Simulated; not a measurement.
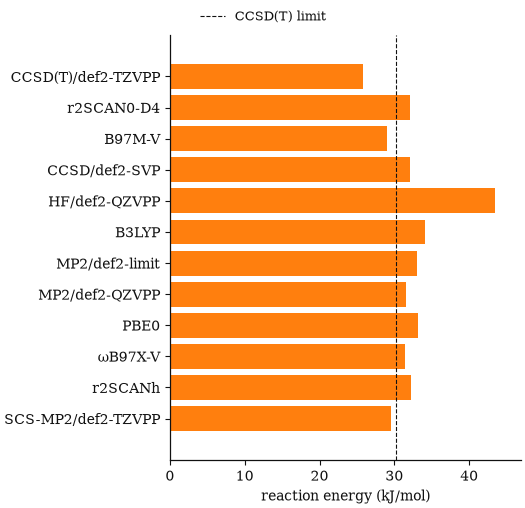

Electronic reaction energy of CH₅GeI ([CH3][GeH2][I]) + CH₄Se (C[SeH]) → C₂H₈GeSe ([CH3][GeH2][Se]C) + HI (I) (SMILES in brackets) at several levels (functionals in def2-TZVPP unless a basis is named), isolated molecules at PBE0-D4 triple-zeta geometries, minima by their frequencies, no zero-point or thermal terms. The line is frozen-core CCSD(T) at the basis limit (MP2 extrapolated from triple and quadruple zeta, plus CCSD(T) less MP2 in a smaller set). No dispersion term is added to B3LYP, PBE0 and r2SCANh. The distance of CCSD(T)/def2-TZVPP, CCSD/def2-SVP, MP2/def2-QZVPP and SCS-MP2/def2-TZVPP to the limit includes basis error. Core potentials past Kr. The limit lies 4.4 kJ/mol from CCSD(T)/def2-TZVPP, so the line itself is uncertain by a part of that.

> What do zero-point energy and temperature add?

Zero-point change −5.2 kJ/mol; at 298.15 K and 1 bar the CCSD(T) limit plus thermal terms gives an enthalpy of reaction of 27.7 and a free energy of 31.9 kJ/mol (harmonic PBE0-D4 modes, ideal gas).

> Give the values.

```
             level  kJ/mol  less CCSD(T) limit
CCSD(T)/def2-TZVPP    25.8                −4.4
        r2SCAN0-D4    32.1                 1.9
            B97M-V    29.1                −1.2
     CCSD/def2-SVP    32.1                 1.9
     HF/def2-QZVPP    43.5                13.2
             B3LYP    34.2                 3.9
    MP2/def2-limit    33.0                 2.8
    MP2/def2-QZVPP    31.5                 1.3
              PBE0    33.2                 3.0
           ωB97X-V    31.4                 1.2
           r2SCANh    32.3                 2.0
SCS-MP2/def2-TZVPP    29.6                −0.7
     CCSD(T) limit    30.3                 0.0
```

Caveats: no scalar relativity up to krypton; outer-core shells are correlated without core-valence functions, which makes the correlated values less sure; spin-orbit coupling is left out, and with I it can shift these values; one conformer of each flexible molecule.
